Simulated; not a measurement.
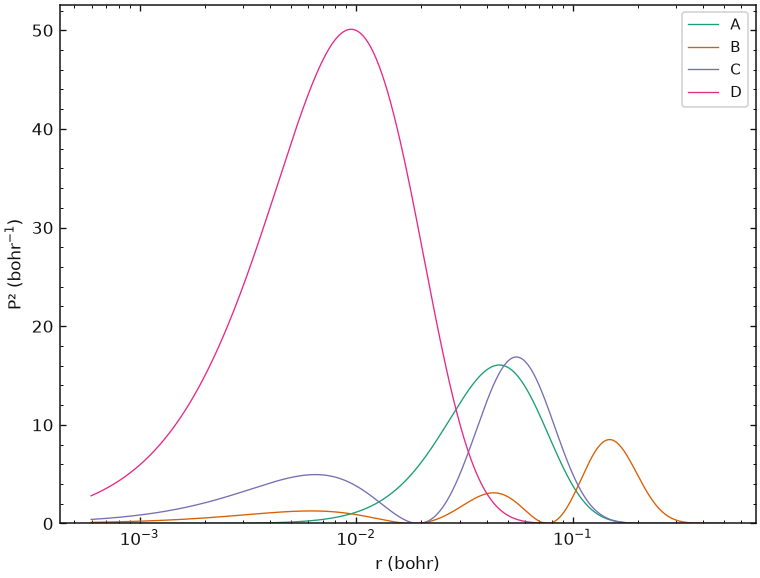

The Po⁷²⁺ ion in the configuration [Ne] 3s2. All numbers are computed, not measured: scalar-relativistic Kohn-Sham, BLYP, spin-unpolarised, spherical densities, point nucleus (the in-house radial solver).

The plot shows the radial probability densities P² of 2s, 3s, 1s and 2p.

> Which curve belongs to which orbital?

A is 2p; B is 3s; C is 2s; D is 1s. 1s: outer maximum at 0.00947 bohr, ⟨r⟩ = 0.0155 bohr, 0 nodes, eigenvalue −100.0 keV; 2p: outer maximum at 0.0458 bohr, ⟨r⟩ = 0.0587 bohr, 0 nodes, eigenvalue −20.80 keV; 2s: outer maximum at 0.0549 bohr, ⟨r⟩ = 0.0645 bohr, 1 node, eigenvalue −23.23 keV; 3s: outer maximum at 0.148 bohr, ⟨r⟩ = 0.155 bohr, 2 nodes, eigenvalue −9525 eV.

Cost: the run behind this took 0.07 s of wall time on one thread (processor not recorded).
